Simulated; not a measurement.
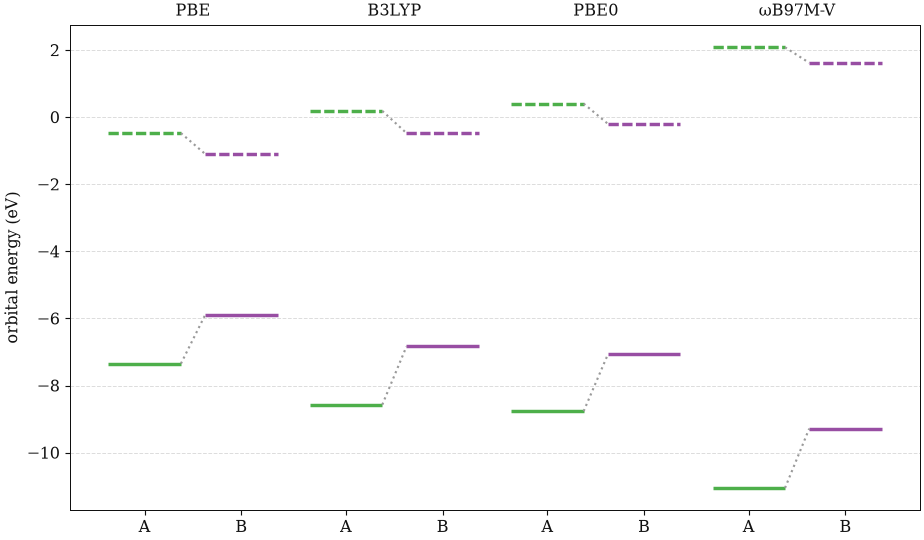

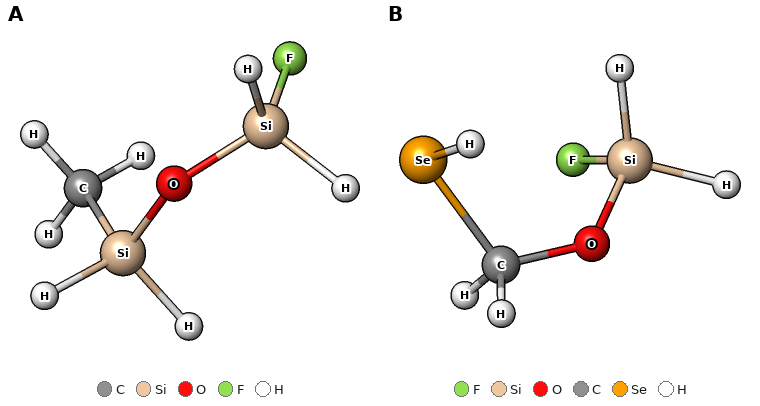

One change: A, CH₇FOSi₂ (SMILES C[SiH2]O[SiH2]F), becomes B, CH₅FOSeSi (SMILES F[SiH2]OC[SeH]). CH₅Si (bound through Si) on O is replaced by CH₃Se (bound through C). HOMO (solid) and LUMO (dashed) computed in def2-TZVPP at PBE0-D4/def2-TZVP geometries, both minima by their frequencies, gas phase. Empty levels above zero depend strongly on the basis.

Question: What does the change do to HOMO and LUMO?

Answer: PBE: the HOMO rises by 1.45 eV, the LUMO falls by 0.62 eV, and the separation goes from 6.87 to 4.80 eV. B3LYP: the HOMO rises by 1.73 eV, the LUMO falls by 0.66 eV, and the separation goes from 8.75 to 6.36 eV. PBE0: the HOMO rises by 1.69 eV, the LUMO falls by 0.60 eV, and the separation goes from 9.17 to 6.87 eV. ωB97M-V: the HOMO rises by 1.77 eV, the LUMO falls by 0.46 eV, and the separation goes from 13.13 to 10.90 eV.

Question: Do the functionals agree on the effect?

Answer: They agree on the direction for both levels; the HOMO shift lies between 1.45 and 1.77 eV and the LUMO shift between −0.66 and −0.46 eV, while the separations themselves differ by up to 6.3 eV between functionals.

Note: one conformer of each flexible molecule.
